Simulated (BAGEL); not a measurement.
# UHF/6-31G(d) (density fitting with qzvpp-jkfit, spherical functions) run of C2H4F2S+ (SMILES FC[S+]CF)

Aim: the vertical ionisation energy of C2H4F2S+ at UHF/6-31G* (density fitting with qzvpp-jkfit, spherical functions), from 2 runs. 

The calculation is run with BAGEL 1.2.2.

1 further run of the same task is left out (set aside as unsound or not needed).

## (1) The system as given

C2H4F2S+ has 9 atoms, charge +1, and is taken as a doublet. As SMILES, `FC[S+]CF`. The coordinates come from a GFN2-xTB relaxation. This is one conformer, not always the lowest.

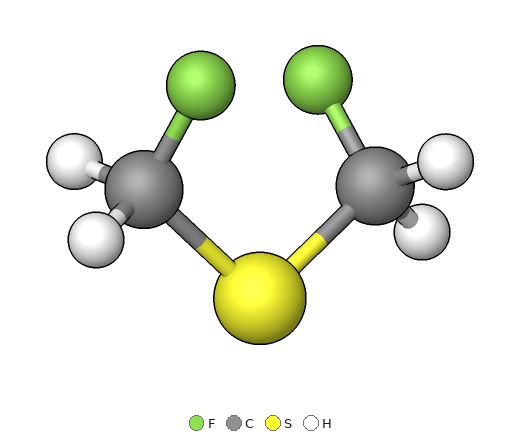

The structure, seen from a chosen angle (fluorine green, carbon grey, sulfur yellow, hydrogen white).

## (2) The energy at UHF/6-31G(d) (density fitting with qzvpp-jkfit, spherical functions)

The input, input.json:

```json
{ "bagel": [

{
  "title": "molecule",
  "basis": "6-31gs.json",
  "df_basis": "qzvpp-jkfit",
  "angstrom": true,
  "geometry": [
    { "atom": "F", "xyz": [   -0.203600,    0.259570,   -1.634880 ] },
    { "atom": "C", "xyz": [    0.934590,    0.437860,   -0.963110 ] },
    { "atom": "S", "xyz": [    0.938310,   -0.537130,    0.584340 ] },
    { "atom": "C", "xyz": [   -0.836200,   -0.493940,    1.024090 ] },
    { "atom": "F", "xyz": [   -1.389590,    0.662740,    0.656920 ] },
    { "atom": "H", "xyz": [    1.044980,    1.507810,   -0.720500 ] },
    { "atom": "H", "xyz": [    1.782440,    0.096600,   -1.573850 ] },
    { "atom": "H", "xyz": [   -1.357280,   -1.320050,    0.512350 ] },
    { "atom": "H", "xyz": [   -0.913650,   -0.613460,    2.114640 ] }
  ]
},
{
  "title": "uhf",
  "charge": 1,
  "nopen": 1
},
{
  "title": "print",
  "file": "orbitals.molden",
  "orbitals": true
}

]}
```

The basis set 6-31G* is read from a file made from the Basis Set Exchange's data (not shown).

The run is started by

```bash
BAGEL_NUM_THREADS=1 BAGEL input.json > input.out
```

Output:

```text
* using 1 threads per process

  ===============================================================
  ===============================================================

  *** Geometry ***

  { "atom" : "F", "xyz" : [     -0.384748,      0.490516,     -3.089475 ] },
  { "atom" : "C", "xyz" : [      1.766119,      0.827435,     -1.820014 ] },
  { "atom" : "S", "xyz" : [      1.773149,     -1.015029,      1.104243 ] },
  { "atom" : "C", "xyz" : [     -1.580189,     -0.933411,      1.935250 ] },
  { "atom" : "F", "xyz" : [     -2.625945,      1.252397,      1.241399 ] },
  { "atom" : "H", "xyz" : [      1.974726,      2.849348,     -1.361548 ] },
  { "atom" : "H", "xyz" : [      3.368323,      0.182548,     -2.974145 ] },
  { "atom" : "H", "xyz" : [     -2.564887,     -2.494533,      0.968201 ] },
  { "atom" : "H", "xyz" : [     -1.726548,     -1.159271,      3.996090 ] },

  Number of auxiliary basis functions:      504

  Since a DF basis is specified, we compute 2- and 3-index integrals:
    o Being stored without compression. Storage requirement is 0.027 GB

  Number of basis functions:       82
  Number of electrons      :       50

    * METHOD: MOLECULE                             0.39

  *** Open-shell HF ***

  === Nuclear Repulsion ===
   245.4554592540

      * DIIS with orbital gradients will be used.

  === UHF iteration (6-31gs.json) ===
      0       -673.85141113          0.04034442           0.17
      1       -674.01622536          0.02487226           0.16
      2       -674.06765315          0.01546629           0.16
      3       -674.09657497          0.00139627           0.16
      4       -674.09792184          0.00040477           0.16
      5       -674.09806974          0.00016267           0.16
      6       -674.09811403          0.00004696           0.17
      7       -674.09812016          0.00002387           0.16
      8       -674.09812262          0.00001360           0.16
      9       -674.09812404          0.00000550           0.19
     10       -674.09812437          0.00000189           0.16
     11       -674.09812441          0.00000070           0.16
     12       -674.09812442          0.00000034           0.16
     13       -674.09812442          0.00000018           0.16
     14       -674.09812442          0.00000012           0.16
     15       -674.09812442          0.00000007           0.16
     16       -674.09812442          0.00000004           0.16
     17       -674.09812442          0.00000002           0.16
     18       -674.09812442          0.00000001           0.16
     19       -674.09812442          0.00000001           0.16
    * SCF iteration converged.

    * S^2 (UHF) is 0.7637

    * Permanent dipole moment:
           (   -1.329358,     0.768751,    -0.815869) a.u.

    * METHOD: UHF                                  3.48

    * METHOD: PRINT                                0.02

  ===============================================================
```

Run time: 4.2 s. Hardware: 1 thread of Intel Xeon Platinum 8259CL at 2.50GHz (Skylake/Cascade Lake), shared host; peak memory 0.12 GiB.

## (3) Singlet [C2H4F2S]2+

The input, input.json:

```json
{ "bagel" : [

{
  "title" : "molecule",
  "basis" : "6-31gs.json",
  "df_basis" : "qzvpp-jkfit",
  "angstrom" : "true",
  "geometry" : [
    { "atom" : "F", "xyz" : [   -0.203600,    0.259570,   -1.634880 ] },
    { "atom" : "C", "xyz" : [    0.934590,    0.437860,   -0.963110 ] },
    { "atom" : "S", "xyz" : [    0.938310,   -0.537130,    0.584340 ] },
    { "atom" : "C", "xyz" : [   -0.836200,   -0.493940,    1.024090 ] },
    { "atom" : "F", "xyz" : [   -1.389590,    0.662740,    0.656920 ] },
    { "atom" : "H", "xyz" : [    1.044980,    1.507810,   -0.720500 ] },
    { "atom" : "H", "xyz" : [    1.782440,    0.096600,   -1.573850 ] },
    { "atom" : "H", "xyz" : [   -1.357280,   -1.320050,    0.512350 ] },
    { "atom" : "H", "xyz" : [   -0.913650,   -0.613460,    2.114640 ] }
  ]
},
{ "title" : "hf", "charge" : 2 },
{ "title" : "print", "file" : "orbitals.molden", "orbitals" : "true" }

]}
```

The basis set 6-31G* is read from a file made from the Basis Set Exchange's data (not shown).

The run is started by

```bash
BAGEL_NUM_THREADS=1 BAGEL input.json > input.out
```

Output:

```text
* using 1 threads per process

  ===============================================================
  ===============================================================

  *** Geometry ***

  { "atom" : "F", "xyz" : [     -0.384748,      0.490516,     -3.089475 ] },
  { "atom" : "C", "xyz" : [      1.766119,      0.827435,     -1.820014 ] },
  { "atom" : "S", "xyz" : [      1.773149,     -1.015029,      1.104243 ] },
  { "atom" : "C", "xyz" : [     -1.580189,     -0.933411,      1.935250 ] },
  { "atom" : "F", "xyz" : [     -2.625945,      1.252397,      1.241399 ] },
  { "atom" : "H", "xyz" : [      1.974726,      2.849348,     -1.361548 ] },
  { "atom" : "H", "xyz" : [      3.368323,      0.182548,     -2.974145 ] },
  { "atom" : "H", "xyz" : [     -2.564887,     -2.494533,      0.968201 ] },
  { "atom" : "H", "xyz" : [     -1.726548,     -1.159271,      3.996090 ] },

  Number of auxiliary basis functions:      504

  Since a DF basis is specified, we compute 2- and 3-index integrals:
    o Being stored without compression. Storage requirement is 0.027 GB

  Number of basis functions:       82
  Number of electrons      :       50

    * METHOD: MOLECULE                             0.38

  *** RHF ***

  === Nuclear Repulsion ===
   245.4554592540

      * DIIS with orbital gradients will be used.

  === RHF iteration (6-31gs.json) ===
      0       -673.09028856          0.02383891           0.09
      1       -673.20490913          0.01998475           0.08
      2       -673.41557688          0.00316701           0.08
      3       -673.42400311          0.00108039           0.08
      4       -673.42585702          0.00053395           0.08
      5       -673.42673995          0.00019428           0.08
      6       -673.42683032          0.00008939           0.10
      7       -673.42685261          0.00003867           0.08
      8       -673.42685689          0.00002084           0.08
      9       -673.42685845          0.00001169           0.08
     10       -673.42685879          0.00000713           0.08
     11       -673.42685906          0.00000313           0.08
     12       -673.42685910          0.00000071           0.08
     13       -673.42685911          0.00000035           0.08
     14       -673.42685911          0.00000016           0.08
     15       -673.42685911          0.00000007           0.08
     16       -673.42685911          0.00000003           0.08
     17       -673.42685911          0.00000002           0.08
     18       -673.42685911          0.00000001           0.08
     19       -673.42685911          0.00000001           0.09
    * SCF iteration converged.

    * Permanent dipole moment:
           (   -2.119849,     1.222369,    -1.301384) a.u.

    * METHOD: HF                                   1.86

    * METHOD: PRINT                                0.02

  ===============================================================
```

Wall time 2.5 s (1 thread of Intel Xeon Platinum 8259CL at 2.50GHz (Skylake/Cascade Lake), shared host); peak memory 0.12 GiB.

## (4) Results

Level: UHF/6-31G* (density fitting with qzvpp-jkfit, spherical functions).

| quantity | value |
| --- | --- |
| doublet C2H4F2S+: total energy | -674.09812 Eh |
| doublet C2H4F2S+: ⟨S²⟩ | 0.764 |
| singlet [C2H4F2S]2+: total energy | -673.42686 Eh |
| singlet [C2H4F2S]2+: HOMO energy | -26.48 eV |
| singlet [C2H4F2S]2+: LUMO energy | -16.83 eV |
| singlet [C2H4F2S]2+: HOMO–LUMO gap | 9.66 eV |
| vertical ionisation energy (to the singlet dication) | 18.266 eV |

In words: The vertical ionisation energy comes to 18.27 eV (421 kcal/mol). Only the singlet of the ionised species was computed; a triplet could lie lower.
